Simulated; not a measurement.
## Molecular dynamics, with input and output: AlNH3Cl (part 1 of 2)

AlNH3Cl, computed with RKS B3LYP-D4/STO-3G.

One setting was made poor on purpose. It belongs to a series of runs on one base structure; here: dynamics from the last frame of an earlier run. Figures and captions count atoms from 1; the log counts them from 0 in places.

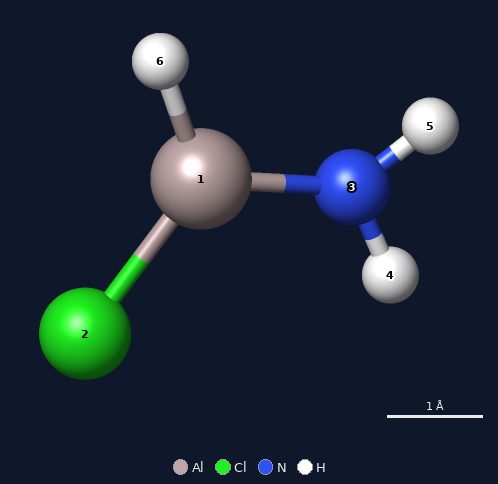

The input geometry (ball-and-stick view, seen at a tilt; atoms are numbered from 1 in the order of the input). Sticks mark near contacts. Bond lengths as drawn: Al–Cl 2.05 Å, Al–H 1.48 Å, Al–N 1.73 Å and H–N 1.05 to 1.07 Å.

## Input file
```yaml
crystal:
  periodic: [false, false, false]
  atoms:
    - { symbol: Al, position_ang: [0.09682, 0.104458, 0.041425] }
    - { symbol: Cl, position_ang: [0.028925, -0.59869, 1.970663] }
    - { symbol: "N", position_ang: [1.649154, 0.158999, -0.718332] }
    - { symbol: H, position_ang: [2.550622, 0.035996, -0.154869] }
    - { symbol: H, position_ang: [1.963358, 0.536776, -1.645435] }
    - { symbol: H, position_ang: [-1.103077, 0.508806, -0.726859] }
basis:
  gaussian: { orbitals: STO-3G }
hamiltonian:
  xc: b3lyp
  dispersion: d4
md:
  timestep: 3.0
  n_steps: 40
  ensemble: nve
  temperature: 500.0
  initial_velocities: maxwell_boltzmann
  seed: 911795
```

Run as:
```bash
dft run input.yaml --threads 1 --pin off --max-ram 2048MiB --backend cpu --events-out ev --progress --plain --runs-dir out
```

## The program's output
```
Engine: dft, aarch64-unknown-linux-gnu
Functional definition: B3LYP
  parameter a0 = 0.2
  parameter ax = 0.72
  parameter ac = 0.81
  exchange = (1 - a0 - ax)*slater_x + ax*b88_x + a0*exact_x
  correlation = (1 - ac)*vwn_rpa_c + ac*lyp_c
333 factors; integrals over basis functions are off by at most 1.0e-5 eV
mean field evaluation 1: about -20422.8249 eV, gradient 2.8e1 eV
mean field evaluation 2: about -20420.0666 eV, gradient 4.4e1 eV
mean field evaluation 4: about -20425.6239 eV, gradient 9.2e-1 eV
mean field evaluation 8: about -20425.6014 eV, gradient 1.8e-3 eV
mean field -20425.60137613 eV, -750.6270056030 hartree, gradient 2.6e-5 eV, S^2 0.000000; 0 other end points of the search recorded, 0 dependent functions left out
the calculation of the forces begins
reference -20425.60154632 eV, -750.6270118571 hartree; 20, 20 occupied and 6, 6 virtual orbitals, 333 factors
md step     0: t =     0.00 fs  T =   500.0 K  F+E_penalty+E_count = -20425.76496914 eV  E_kin = 0.258520 eV  conserved = -20425.50644915 eV  (19 SCF iters)
these checks for a lower state are left out or cut short: starts, cluster_reference, orbital_swaps, neighbouring_geometries, increment
333 factors; integrals over basis functions are off by at most 1.1e-5 eV
mean field evaluation 16: about -20425.1768 eV, gradient 4.3e-5 eV
mean field -20425.17679061 eV, -750.6114023728 hartree, gradient 9.0e-6 eV, S^2 0.000000; 0 other end points of the search recorded, 0 dependent functions left out
[... from here on the field's lines of each further geometry are left out, up to the last ...]
md step     1: t =     3.00 fs  T =   249.4 K  F+E_penalty+E_count = -20425.34277245 eV  E_kin = 0.128947 eV  conserved = -20425.21382539 eV  (23 SCF iters, 7 dispersion substeps)
md step     2: t =     6.00 fs  T =   680.5 K  F+E_penalty+E_count = -20425.47044783 eV  E_kin = 0.351866 eV  conserved = -20425.11858154 eV  (23 SCF iters, 7 dispersion substeps)
md step     3: t =     9.00 fs  T =   225.8 K  F+E_penalty+E_count = -20424.83694075 eV  E_kin = 0.116763 eV  conserved = -20424.72017782 eV  (23 SCF iters, 9 dispersion substeps)
md step     4: t =    12.00 fs  T =   941.2 K  F+E_penalty+E_count = -20425.43480505 eV  E_kin = 0.486634 eV  conserved = -20424.94817055 eV  (24 SCF iters, 9 dispersion substeps)
md step     5: t =    15.00 fs  T =   910.2 K  F+E_penalty+E_count = -20423.19917011 eV  E_kin = 0.470602 eV  conserved = -20422.72856783 eV  (22 SCF iters, 9 dispersion substeps)
md step     6: t =    18.00 fs  T =  3311.4 K  F+E_penalty+E_count = -20423.00335114 eV  E_kin = 1.712140 eV  conserved = -20421.29121095 eV  (24 SCF iters, 9 dispersion substeps)
md step     7: t =    21.00 fs  T = 131136.6 K  F+E_penalty+E_count = -20411.98520252 eV  E_kin = 67.802859 eV  conserved = -20344.18234402 eV  (29 SCF iters, 13 dispersion substeps)
md step     8: t =    24.00 fs  T = 933118.2 K  F+E_penalty+E_count = -20397.75453536 eV  E_kin = 482.459418 eV  conserved = -19915.29511705 eV  (61 SCF iters, 49 dispersion substeps)
md step     9: t =    27.00 fs  T = 1973622.7 K  F+E_penalty+E_count = -20400.93663684 eV  E_kin = 1020.441864 eV  conserved = -19380.49477296 eV  (60 SCF iters, 81 dispersion substeps)
md step    10: t =    30.00 fs  T = 1952564.1 K  F+E_penalty+E_count = -20362.55339939 eV  E_kin = 1009.553737 eV  conserved = -19352.99966200 eV  (60 SCF iters, 115 dispersion substeps)
md step    11: t =    33.00 fs  T = 2071530.3 K  F+E_penalty+E_count = -20402.93711665 eV  E_kin = 1071.064024 eV  conserved = -19331.87309235 eV  (235 SCF iters, 115 dispersion substeps)
md step    12: t =    36.00 fs  T = 2064552.2 K  F+E_penalty+E_count = -20399.21985758 eV  E_kin = 1067.456049 eV  conserved = -19331.76380813 eV  (298 SCF iters, 111 dispersion substeps)
md step    13: t =    39.00 fs  T = 2063031.4 K  F+E_penalty+E_count = -20398.50288366 eV  E_kin = 1066.669766 eV  conserved = -19331.83311749 eV  (182 SCF iters, 111 dispersion substeps)
md step    14: t =    42.00 fs  T = 2063231.8 K  F+E_penalty+E_count = -20398.84022602 eV  E_kin = 1066.773376 eV  conserved = -19332.06685048 eV  (290 SCF iters, 111 dispersion substeps)
md step    15: t =    45.00 fs  T = 2061071.7 K  F+E_penalty+E_count = -20396.35647747 eV  E_kin = 1065.656490 eV  conserved = -19330.69998707 eV  (196 SCF iters, 111 dispersion substeps)
md step    16: t =    48.00 fs  T = 2065461.5 K  F+E_penalty+E_count = -20397.37893981 eV  E_kin = 1067.926221 eV  conserved = -19329.45271853 eV  (307 SCF iters, 111 dispersion substeps)
md step    17: t =    51.00 fs  T = 2062106.8 K  F+E_penalty+E_count = -20395.62361654 eV  E_kin = 1066.191672 eV  conserved = -19329.43194438 eV  (323 SCF iters, 111 dispersion substeps)
md step    18: t =    54.00 fs  T = 2060471.4 K  F+E_penalty+E_count = -20394.81473924 eV  E_kin = 1065.346126 eV  conserved = -19329.46861292 eV  (380 SCF iters, 111 dispersion substeps)
md step    19: t =    57.00 fs  T = 2059685.7 K  F+E_penalty+E_count = -20394.42114626 eV  E_kin = 1064.939894 eV  conserved = -19329.48125189 eV  (503 SCF iters, 111 dispersion substeps)
md step    20: t =    60.00 fs  T = 2059308.6 K  F+E_penalty+E_count = -20394.22987601 eV  E_kin = 1064.744924 eV  conserved = -19329.48495219 eV  (560 SCF iters, 111 dispersion substeps)
md step    21: t =    63.00 fs  T = 2059209.4 K  F+E_penalty+E_count = -20394.17781396 eV  E_kin = 1064.693620 eV  conserved = -19329.48419365 eV  (511 SCF iters, 111 dispersion substeps)
md step    22: t =    66.00 fs  T = 2059416.0 K  F+E_penalty+E_count = -20394.27841207 eV  E_kin = 1064.800417 eV  conserved = -19329.47799554 eV  (476 SCF iters, 111 dispersion substeps)
md step    23: t =    69.00 fs  T = 2060148.6 K  F+E_penalty+E_count = -20394.63797505 eV  E_kin = 1065.179222 eV  conserved = -19329.45875266 eV  (382 SCF iters, 111 dispersion substeps)
md step    24: t =    72.00 fs  T = 2062053.9 K  F+E_penalty+E_count = -20395.57597690 eV  E_kin = 1066.164332 eV  conserved = -19329.41164538 eV  (1438 SCF iters, 111 dispersion substeps)
md step    25: t =    75.00 fs  T = 2065281.9 K  F+E_penalty+E_count = -20397.55662759 eV  E_kin = 1067.833343 eV  conserved = -19329.72328420 eV  (1093 SCF iters, 111 dispersion substeps)
md step    26: t =    78.00 fs  T = 2071046.6 K  F+E_penalty+E_count = -20389.08446372 eV  E_kin = 1070.813920 eV  conserved = -19318.27054326 eV  (786 SCF iters, 111 dispersion substeps)
md step    27: t =    81.00 fs  T = 2150864.4 K  F+E_penalty+E_count = -20393.38794714 eV  E_kin = 1112.082896 eV  conserved = -19281.30505114 eV  (571 SCF iters, 111 dispersion substeps)
md step    28: t =    84.00 fs  T = 2149178.4 K  F+E_penalty+E_count = -20392.90703139 eV  E_kin = 1111.211214 eV  conserved = -19281.69581760 eV  (1266 SCF iters, 109 dispersion substeps)
md step    29: t =    87.00 fs  T = 2148955.3 K  F+E_penalty+E_count = -20392.79990426 eV  E_kin = 1111.095826 eV  conserved = -19281.70407840 eV  (872 SCF iters, 109 dispersion substeps)
md step    30: t =    90.00 fs  T = 2148833.4 K  F+E_penalty+E_count = -20392.73882823 eV  E_kin = 1111.032787 eV  conserved = -19281.70604109 eV  (826 SCF iters, 109 dispersion substeps)
md step    31: t =    93.00 fs  T = 2148746.3 K  F+E_penalty+E_count = -20392.69442891 eV  E_kin = 1110.987802 eV  conserved = -19281.70662669 eV  (906 SCF iters, 109 dispersion substeps)
md step    32: t =    96.00 fs  T = 2148676.5 K  F+E_penalty+E_count = -20392.65855466 eV  E_kin = 1110.951682 eV  conserved = -19281.70687223 eV  (895 SCF iters, 109 dispersion substeps)
md step    33: t =    99.00 fs  T = 2148617.2 K  F+E_penalty+E_count = -20392.62800828 eV  E_kin = 1110.921011 eV  conserved = -19281.70699706 eV  (893 SCF iters)
md step    34: t =   102.00 fs  T = 2148565.2 K  F+E_penalty+E_count = -20392.60121205 eV  E_kin = 1110.894142 eV  conserved = -19281.70706971 eV  (863 SCF iters)
md step    35: t =   105.00 fs  T = 2148518.8 K  F+E_penalty+E_count = -20392.57726259 eV  E_kin = 1110.870146 eV  conserved = -19281.70711642 eV  (911 SCF iters)
md step    36: t =   108.00 fs  T = 2148476.8 K  F+E_penalty+E_count = -20392.55558495 eV  E_kin = 1110.848436 eV  conserved = -19281.70714875 eV  (743 SCF iters)
md step    37: t =   111.00 fs  T = 2148438.5 K  F+E_penalty+E_count = -20392.53578368 eV  E_kin = 1110.828611 eV  conserved = -19281.70717240 eV  (792 SCF iters)
md step    38: t =   114.00 fs  T = 2148403.2 K  F+E_penalty+E_count = -20392.51757063 eV  E_kin = 1110.810380 eV  conserved = -19281.70719045 eV  (528 SCF iters)
md step    39: t =   117.00 fs  T = 2148370.6 K  F+E_penalty+E_count = -20392.50072656 eV  E_kin = 1110.793522 eV  conserved = -19281.70720468 eV  (768 SCF iters)
the calculation of the forces begins
reference -20392.48550220 eV, -749.4100196828 hartree; 20, 20 occupied and 6, 6 virtual orbitals, 292 factors
292 factors; integrals over basis functions are off by at most 1.7e-6 eV
mean field evaluation 1696: about -20392.4489 eV, gradient 1.8e0 eV
mean field evaluation 1728: about -20392.4850 eV, gradient 3.8e-4 eV
mean field evaluation 1760: about -20277.8126 eV, gradient 5.9e1 eV
mean field evaluation 1792: about -20392.4848 eV, gradient 7.2e-2 eV
mean field evaluation 1824: about -20392.4848 eV, gradient 7.2e-2 eV
mean field evaluation 1856: about -20392.4850 eV, gradient 1.9e-4 eV
mean field evaluation 1888: about -20392.4851 eV, gradient 2.0e-3 eV
mean field evaluation 1920: about -20392.4851 eV, gradient 5.3e-5 eV
mean field evaluation 1952: about -20392.4850 eV, gradient 3.5e-3 eV
mean field evaluation 1984: about -20392.4849 eV, gradient 9.2e-3 eV
mean field evaluation 2016: about -20392.4851 eV, gradient 1.8e-5 eV
mean field -20392.48505214 eV, -749.4100031433 hartree, gradient 2.2e-10 eV, S^2 0.000000; 7 other end points of the search recorded, 0 dependent functions left out
the calculation of the forces begins
reference -20392.48550220 eV, -749.4100196828 hartree; 20, 20 occupied and 6, 6 virtual orbitals, 292 factors
md step    40: t =   120.00 fs  T = 2148340.3 K  F+E_penalty+E_count = -20392.48507898 eV  E_kin = 1110.777863 eV  conserved = -19281.70721618 eV  (3154 SCF iters)
```

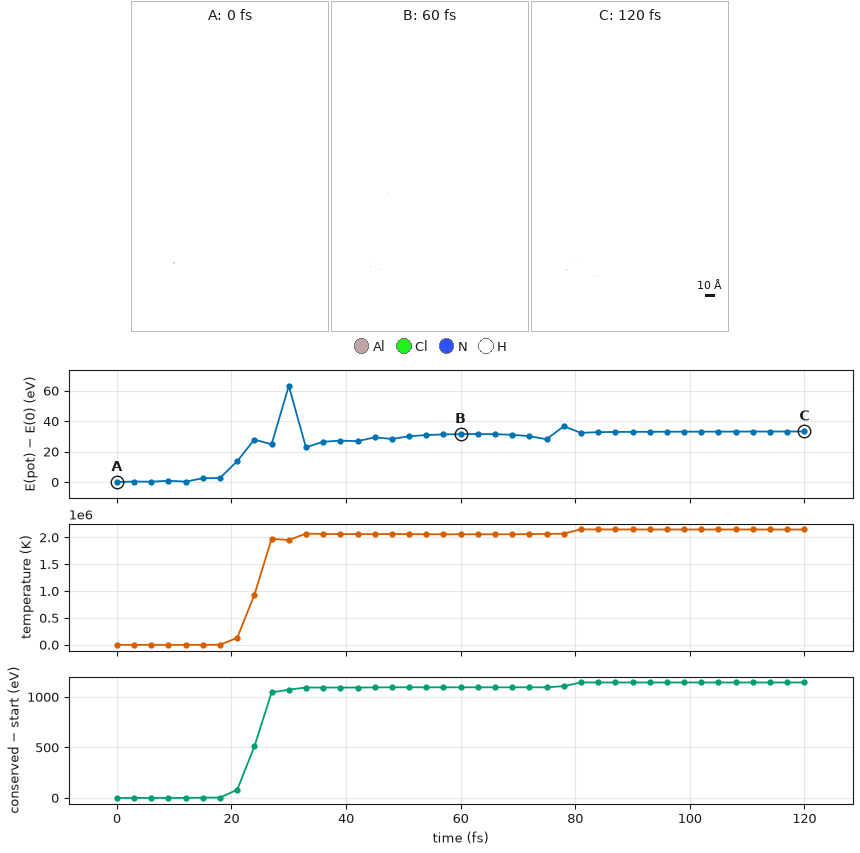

Frames of the molecular dynamics (ball-and-stick, seen at a tilt) above the curves, on which the letters mark them. The trajectory kept here has 41 frames over 120 fs. The temperature starts at 500 K, ranges from 226 to 2150864 K and averages 2119974 K over the second half. The potential energy ends 33.280 eV above its first value. The conserved quantity stays within 1100 eV. After an unweighted best fit of the last frame on the first, the root-mean-square displacement is 145.03 Å, and H4 has moved furthest (259.13 Å).

The B3LYP-D4/STO-3G dynamics run behind this (6 atoms in its input) took 3.9 min on one thread of Arm Neoverse V2, with a peak memory of 0.09 GiB. The host was shared with other jobs. The program was a development build.
